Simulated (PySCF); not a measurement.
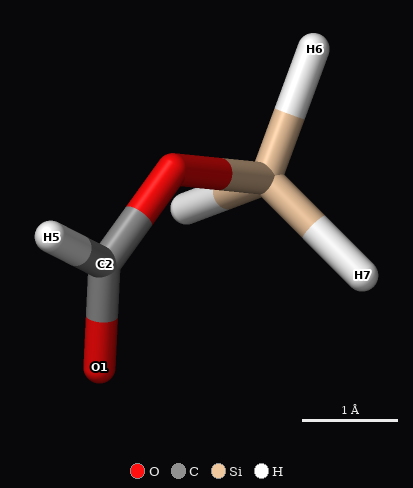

**Figure 1.** The input geometry (stick view, seen at a tilt; atoms are numbered from 1 in the order of the input). Bond lengths as drawn: C–H 1.11 Å, C–O 1.19 to 1.31 Å, H–Si 1.46 Å and O–Si 1.67 Å.

**Geometry relaxation, with input and output: CH$_{4}$O$_{2}$Si**

- system: CH$_{4}$O$_{2}$Si
- method: PBE0-D3(BJ)/def2-SVP geometry optimisation from the GFN2-xTB point and Hessian, gas phase (PySCF 2.14.0)

The input:
```
{"job": {"xc": "PBE0", "basis": "def2-SVP", "kind": "refine"}, "charge": 0, "multiplicity": 1}
O      1.389117     1.330540     0.180425
C      1.447046     0.138565     0.212409
O      0.431551    -0.675024     0.074410
Si    -1.139236    -0.152929    -0.172266
H      2.386524    -0.422578     0.365936
H     -1.769817    -1.462061    -0.247707
H     -1.548802     0.644910     0.976765
H     -1.187325     0.607990    -1.414537
```

The first line tells a small driver script what to run in PySCF; the rest is the geometry in Å.

Machine: 1 CPU thread, shared host.

Launch command:
```bash
OMP_NUM_THREADS=1 python <driver script> task.json out
```

Output:
```
step      E/eV     max force
  0    -13059.21632   1.0750
  1    -13059.31345   0.4731
  2    -13059.32617   0.5244
  3    -13059.32903   0.3072
  4    -13059.33194   0.0416
  5    -13059.33183   0.0635
  6    -13059.33212   0.0204
  7    -13059.33215   0.0124
```

Trajectory as extended XYZ (Å, eV, eV/Å), 8 frames, from step=0 to step=7:
```
8
Properties=species:S:1:pos:R:3:forces:R:3 step=0 energy=-13059.21632
O     1.3891    1.3305    0.1804   -0.1940   0.5660  -0.0400
C     1.4470    0.1386    0.2124    0.7970   0.1130   0.1200
O     0.4316   -0.6750    0.0744    0.5980  -0.8870   0.1060
Si   -1.1392   -0.1529   -0.1723   -0.1990   0.0890  -0.0320
H     2.3865   -0.4226    0.3659    0.1950  -0.1140   0.0310
H    -1.7698   -1.4621   -0.2477   -0.6570  -0.3560  -0.0930
H    -1.5488    0.6449    0.9768   -0.3420   0.3020   0.4270
H    -1.1873    0.6080   -1.4145   -0.1980   0.2860  -0.5180
8
Properties=species:S:1:pos:R:3:forces:R:3 step=1 energy=-13059.31345
O     1.3406    1.3299    0.1793   -0.0720   0.1240  -0.0150
C     1.4623    0.1383    0.2153    0.2920   0.1830   0.0430
O     0.4709   -0.7220    0.0786    0.1920  -0.4310   0.0340
Si   -1.1177   -0.1637   -0.1695   -0.0530  -0.0210  -0.0080
H     2.4269   -0.3832    0.3687    0.0980  -0.0450   0.0150
H    -1.8641   -1.4310   -0.2598   -0.2220  -0.1270  -0.0310
H    -1.5364    0.6413    0.9885   -0.1530   0.1630   0.2160
H    -1.1734    0.5998   -1.4258   -0.0820   0.1550  -0.2550
8
Properties=species:S:1:pos:R:3:forces:R:3 step=2 energy=-13059.32617
O     1.2497    1.3158    0.1696    0.1020  -0.5140   0.0210
C     1.4533    0.1282    0.2147   -0.0530   0.2290  -0.0130
O     0.5000   -0.7930    0.0796    0.1730   0.2560   0.0260
Si   -1.0904   -0.1688   -0.1661   -0.1180  -0.0700  -0.0160
H     2.4541   -0.3348    0.3733   -0.1420   0.0630  -0.0220
H    -1.9218   -1.4019   -0.2669    0.0610   0.0760   0.0080
H    -1.4976    0.6543    1.0020   -0.0140  -0.0220   0.0100
H    -1.1383    0.6096   -1.4308   -0.0090  -0.0170  -0.0120
8
Properties=species:S:1:pos:R:3:forces:R:3 step=3 energy=-13059.32903
O     1.3473    1.3254    0.1503   -0.0610   0.3010  -0.0070
C     1.4848    0.1396    0.2157   -0.0070  -0.2350  -0.0030
O     0.4959   -0.7399    0.0936   -0.1210  -0.0160  -0.0180
Si   -1.1104   -0.1678   -0.1651    0.0090   0.0470   0.0020
H     2.4536   -0.3716    0.3848    0.0540  -0.0280   0.0080
H    -1.9004   -1.4202   -0.2770    0.0170  -0.0160   0.0080
H    -1.5689    0.6326    1.0062    0.0640  -0.0250  -0.0600
H    -1.1928    0.6112   -1.4331    0.0450  -0.0270   0.0690
8
Properties=species:S:1:pos:R:3:forces:R:3 step=4 energy=-13059.33194
O     1.3115    1.3241    0.1845   -0.0060   0.0350  -0.0070
C     1.4707    0.1361    0.2173   -0.0040   0.0020   0.0040
O     0.4938   -0.7525    0.0775   -0.0070  -0.0410   0.0000
Si   -1.1076   -0.1680   -0.1690    0.0330   0.0030   0.0040
H     2.4503   -0.3621    0.3685    0.0190  -0.0090   0.0030
H    -1.9040   -1.4172   -0.2612   -0.0150  -0.0060  -0.0060
H    -1.5336    0.6484    0.9967   -0.0100   0.0090   0.0080
H    -1.1722    0.6005   -1.4390   -0.0090   0.0080  -0.0060
8
Properties=species:S:1:pos:R:3:forces:R:3 step=5 energy=-13059.33183
O     1.3046    1.3215    0.1447    0.0050  -0.0610   0.0170
C     1.4679    0.1344    0.2132    0.0070   0.0380  -0.0100
O     0.4933   -0.7608    0.0939    0.0220   0.0120   0.0000
Si   -1.1038   -0.1681   -0.1640   -0.0150  -0.0090  -0.0060
H     2.4495   -0.3561    0.3829   -0.0140   0.0070  -0.0040
H    -1.9056   -1.4136   -0.2781    0.0020   0.0080   0.0080
H    -1.5360    0.6372    1.0077   -0.0050   0.0040   0.0040
H    -1.1609    0.6150   -1.4251   -0.0020   0.0000  -0.0100
8
Properties=species:S:1:pos:R:3:forces:R:3 step=6 energy=-13059.33212
O     1.3023    1.3221    0.1783   -0.0020  -0.0080  -0.0030
C     1.4689    0.1347    0.2167    0.0080  -0.0070   0.0030
O     0.4963   -0.7602    0.0795    0.0050   0.0140   0.0010
Si   -1.1031   -0.1682   -0.1678   -0.0200  -0.0030  -0.0030
H     2.4520   -0.3571    0.3713   -0.0080   0.0030  -0.0010
H    -1.9077   -1.4133   -0.2642    0.0070   0.0050   0.0000
H    -1.5306    0.6483    0.9984    0.0050  -0.0030   0.0000
H    -1.1690    0.6031   -1.4368    0.0050  -0.0010   0.0030
8
Properties=species:S:1:pos:R:3:forces:R:3 step=7 energy=-13059.33215
O     1.3057    1.3224    0.1721    0.0000   0.0120   0.0000
C     1.4695    0.1351    0.2161   -0.0070  -0.0030  -0.0010
O     0.4950   -0.7578    0.0824   -0.0040  -0.0070  -0.0010
Si   -1.1050   -0.1681   -0.1673    0.0120   0.0010   0.0030
H     2.4510   -0.3584    0.3732    0.0050  -0.0030   0.0010
H    -1.9061   -1.4145   -0.2664   -0.0030  -0.0020  -0.0010
H    -1.5332    0.6454    1.0005   -0.0010   0.0010   0.0000
H    -1.1679    0.6052   -1.4350   -0.0020   0.0010   0.0000
```

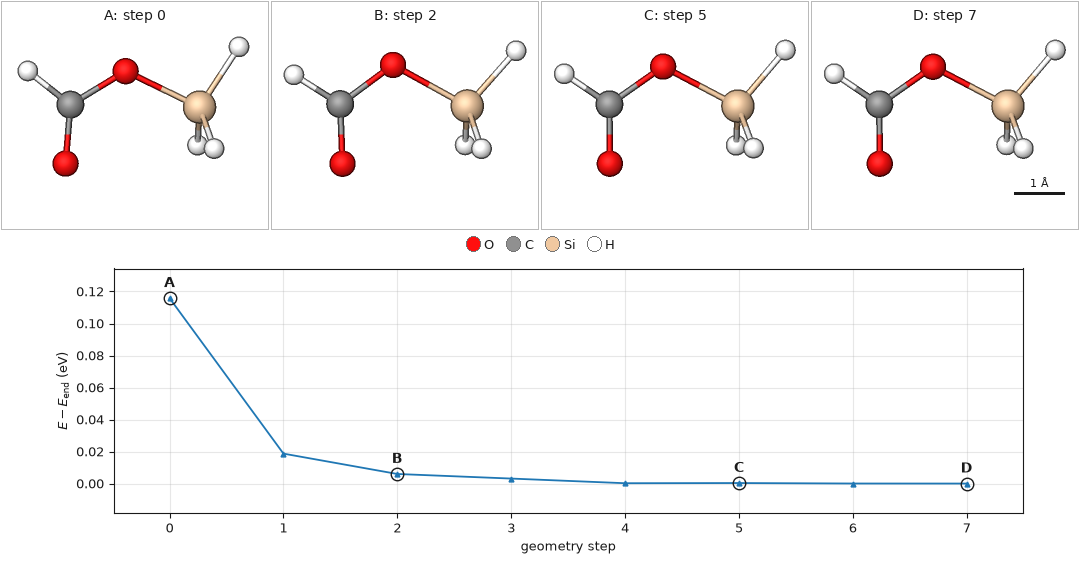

**Figure 2.** Frames of the relaxation (ball-and-stick view, seen on its broad side) above the curves, on which the letters mark them (steps are counted from 0).

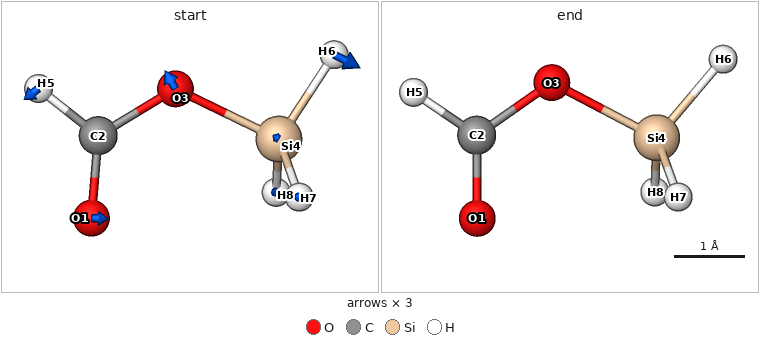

**Figure 3.** Before (left) and after (right) the relaxation, at one scale (ball-and-stick view, seen on its broad side). The blue arrows give the displacements, magnified 3 times. H6 moves most after the best rigid fit: 0.15 Å. By element the largest moves are H 0.15 Å, O 0.10 Å, Si 0.04 Å, C 0.02 Å. Distances before and after: O3–Si4 1.674 → 1.723 Å, Si4–H6 1.455 → 1.485 Å, Si4–H7 1.458 → 1.486 Å, C2–O3 1.308 → 1.328 Å. Among the angles that change: C2–O3–Si4 123.4° → 117.8°, O3–Si4–H6 97.7° → 102.9°, H6–Si4–H7 114.3° → 110.9°. Over 7 geometry steps the energy falls by 0.116 eV. Largest force component: 0.89 eV/Å at the start, 0.012 eV/Å at the end. (Atoms are counted from 1 in the order of the input.)

Key numbers:

- outcome: converged
- total energy: −479.921609 hartree
- wall time: 27 s
- peak memory: 0.42 GiB

Hardware: one thread of Intel Xeon Platinum 8259CL. The machine was shared with other jobs.
